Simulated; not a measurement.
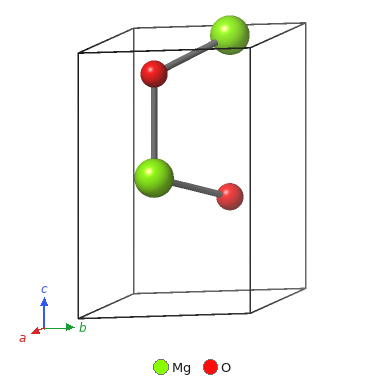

System: MgO, space group P6_3mc (No. 186) (cell built by us, not taken from a database). The picture shows the cell.

Input of the run:
```
crystal:
  lattice:
    - [3.4197459172, 0.0, 0.0]
    - [-1.7098729586, 2.9615868388, 0.0]
    - [0.0, 0.0, 5.2357409258]
  atoms:
    - { symbol: Mg, position: [0.3333333333, 0.6666666667, -0.0082106974] }
    - { symbol: Mg, position: [0.6666666667, 0.3333333333, 0.4917893026] }
    - { symbol: O, position: [0.3333333333, 0.6666666667, 0.3832106974] }
    - { symbol: O, position: [0.6666666667, 0.3333333333, 0.8832106974] }
kpoints:
  mp_grid: { grid: [9, 9, 4] }
hamiltonian:
  xc: r2scan
scf:
  occupations: { method: fixed }
dielectric: {}
```

Command:
```bash
dft run input.yaml --threads 2 --pin off --max-ram 20275MiB --backend cpu --events-out ev --progress --plain --runs-dir out
```

How it was computed, with an electronic-structure code: Born effective charges by linear response at the zone centre, in units of the proton charge, Cartesian axes of the given cell; DFT, r2SCAN, plane waves, PAW. Level: r2SCAN, no spin polarisation.

- periodic directions: 3
- potentials: PAW
- wave cutoff: 500 eV
- k mesh: 9×9×4

Describe the result: the mean Born effective charge of each atom. The cases: Mg 1; Mg 2; O 1; O 2.

All are equal in size, 1.86 e, and the charges add up to 0.00 e. The diagonal components of each atom differ by at most 0.08 e. The Born charge xx, in e, is 1.837 for Mg 1, 1.837 for Mg 2, −1.837 for O 1 and −1.837 for O 2. The Born charge zz, in e, is 1.918 for Mg 1, 1.918 for Mg 2, −1.918 for O 1 and −1.918 for O 2.

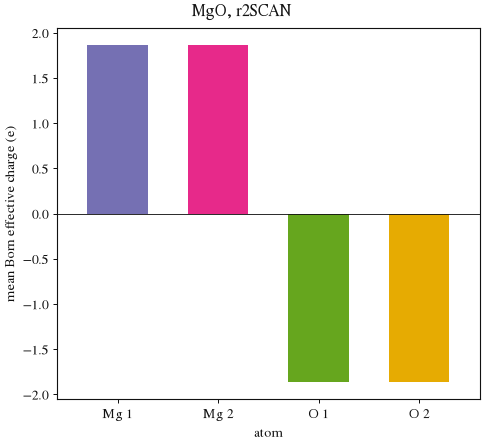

The run behind this (4 atoms in its input) took 68 s of wall time on 2 threads of AMD EPYC 7R13 (Zen 3), with a peak memory of 1.2 GiB. The host was shared, so the time is rough. The program was a development build.
